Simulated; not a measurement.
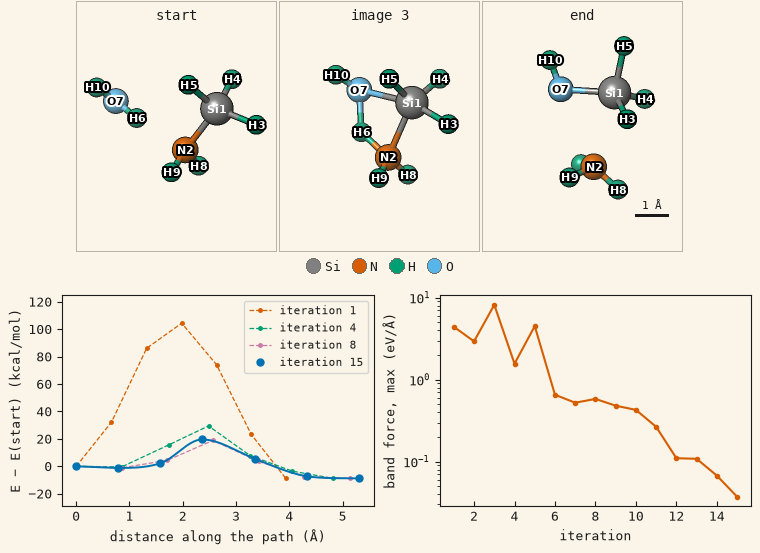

A nudged-elastic-band calculation for SiNH7O. Images are numbered from 0 (start) to 6 (end). The plot follows the band through its iterations. Style: ball-and-stick. Shown from a free direction.

Theory: RKS PBE0-D4/def2-SVP.

The input:
```yaml
crystal:
  periodic: [false, false, false]
  atoms:
    - {symbol: Si, position_ang: [-1.262222, -0.452822, -0.300353]}
    - {symbol: N, position_ang: [0.200556, -0.701192, 0.605917]}
    - {symbol: H, position_ang: [-2.287791, -1.521997, -0.132903]}
    - {symbol: H, position_ang: [-1.843770, 0.835147, 0.145851]}
    - {symbol: H, position_ang: [-0.889144, -0.396943, -1.736237]}
    - {symbol: H, position_ang: [1.328692, 0.898079, 0.203762]}
    - {symbol: O, position_ang: [1.796197, 1.738533, 0.064255]}
    - {symbol: H, position_ang: [0.138271, -0.597023, 1.609368]}
    - {symbol: H, position_ang: [0.744415, -1.525708, 0.393374]}
    - {symbol: H, position_ang: [2.074997, 1.723828, -0.853032]}
basis:
  gaussian: {orbitals: def2-SVP}
hamiltonian: {xc: pbe0, dispersion: d4}
neb:
  images: 5
  climbing: true
  max_iterations: 40
  initial_path: idpp
  final_atoms:
    - {symbol: Si, position_ang: [-0.688077, 0.331762, -0.693702]}
    - {symbol: N, position_ang: [0.465798, -0.676843, 1.220550]}
    - {symbol: H, position_ang: [-1.097827, -1.090011, -0.832348]}
    - {symbol: H, position_ang: [-1.360866, 1.018380, 0.439611]}
    - {symbol: H, position_ang: [-1.303565, 0.986412, -1.907669]}
    - {symbol: H, position_ang: [0.973507, 0.059483, 1.695382]}
    - {symbol: O, position_ang: [0.927798, 0.678571, -0.933437]}
    - {symbol: H, position_ang: [-0.118323, -1.155533, 1.894866]}
    - {symbol: H, position_ang: [1.147051, -1.332389, 0.857740]}
    - {symbol: H, position_ang: [1.054706, 1.180067, -1.740994]}
```

Launched with:
```bash
dft run in.yaml --threads 2 --pin off --events-out ev --progress --plain --max-ram 4352MiB
```

> Judge this run.

The run is converged, with reservations. The band converged in 15 iterations. The largest component of the band force went from 4.4 to 0.037 eV/Å. The climbing image converged on the top of the path. The largest force component is 0.28 eV/Å at the start and 0.53 eV/Å at the end; unless such forces sit on atoms held in place, that end is no minimum, and the barrier measured from it can be far off. The first iteration put the highest image at 104.4 kcal/mol. Relative to the start the highest point is image 3 at +19.6 kcal/mol and the end lies at −8.8 kcal/mol, but the profile dips to −1.2 kcal/mol at image 1 on the way, so an end point isn't at the bottom of its valley along this path.

Run time: the run behind this (10 atoms in its input) took 1.8 min (wall time) on 2 threads of Arm Neoverse V2. The host was shared, so the time is rough. The program was a development build.
